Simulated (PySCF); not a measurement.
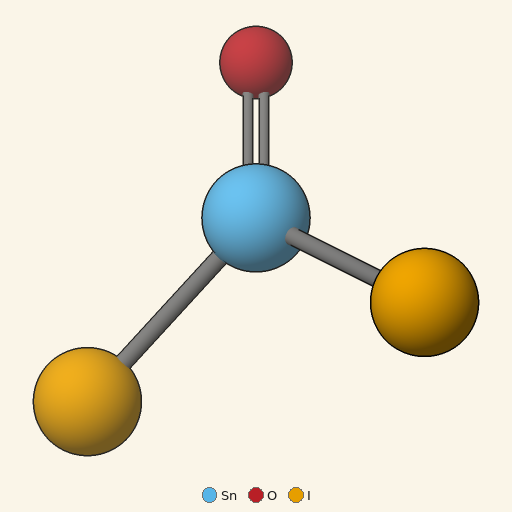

Ball-and-stick drawing of a structure.

What is the molecular formula?

SnI₂O, 4 atoms: 1 tin, 2 iodine and 1 oxygen.

Which point group does it belong to?

C2v.

Count the bonded pairs by element.

2 I–Sn, 1 O–Sn.

More results for the same structure follow; atom numbers are the same in all pictures, views and colours differ. The computed structure is the end point of a PBE0/def2-SVP with core potentials optimisation.

## Geometry

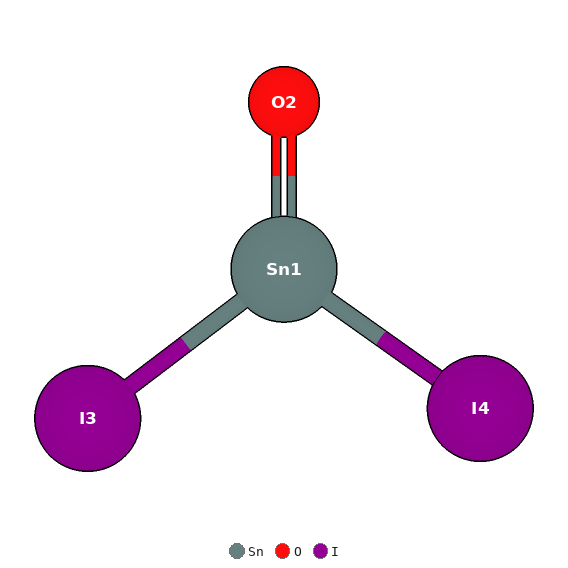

Atoms carry their numbers in the input.

What is the geometry at Sn1?

Sn1 has 3 neighbours (O2 at 1.84, I3 at 2.67, I4 at 2.67 Å); the arrangement is trigonal planar.

## Vibrations

Harmonic vibrations computed with RKS-based PBE0, Sn def2-SVP with ECP28, O def2-SVP, I def2-SVP with ECP28; scalar-relativistic core potentials; density fitting (PySCF 2.14.0) at a stationary point of the same level.

How many vibrational modes are there, and where do they lie?

6 modes: 56, 106, 132, 191, 222, 825 cm⁻¹.

## Charges

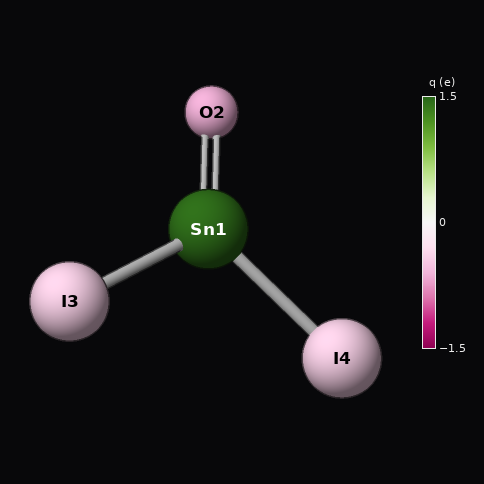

Atoms are coloured by their atomic polar tensor charges. Level of theory: RKS-based PBE0, Sn def2-SVP with ECP28, O def2-SVP, I def2-SVP with ECP28; scalar-relativistic core potentials; density fitting (PySCF 2.14.0).

Give the atomic polar tensor charges atom by atom.

```tsv
atom	value (e)
Sn1	1.43
O2	−0.62
I3	−0.40
I4	−0.40
```

## Dipole moment

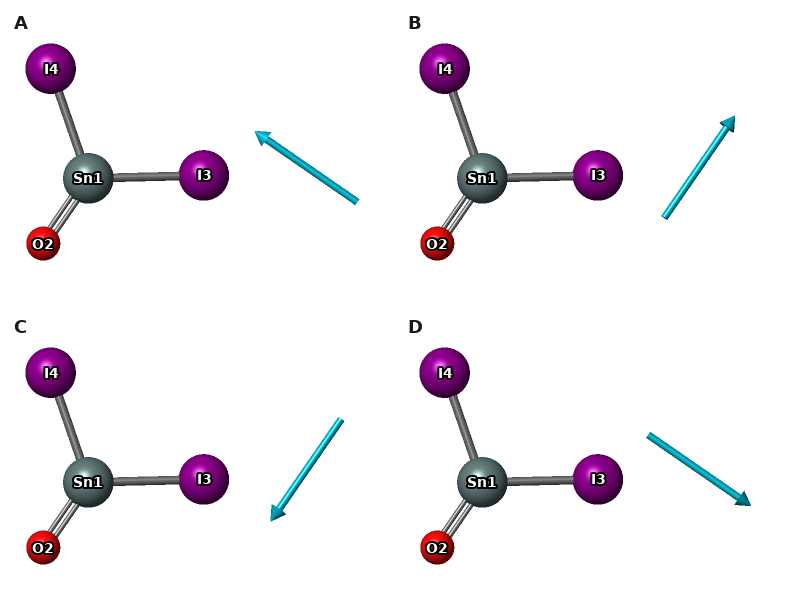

The same molecule four times, each with an arrow. Properties computed with RKS-based PBE0, Sn def2-SVP with ECP28, O def2-SVP, I def2-SVP with ECP28; scalar-relativistic core potentials; density fitting (PySCF 2.14.0).

Which arrow points along the dipole moment, from the negative to the positive end?

B. The dipole moment is 3.17 D; it points from the side of O2 to the side of I3, I4 (the outermost atoms at the two ends).

Run time: the PySCF run behind this (4 atoms in its input) took 1.9 min on 2 threads of Arm Neoverse V1. The host was shared, so the time is rough.
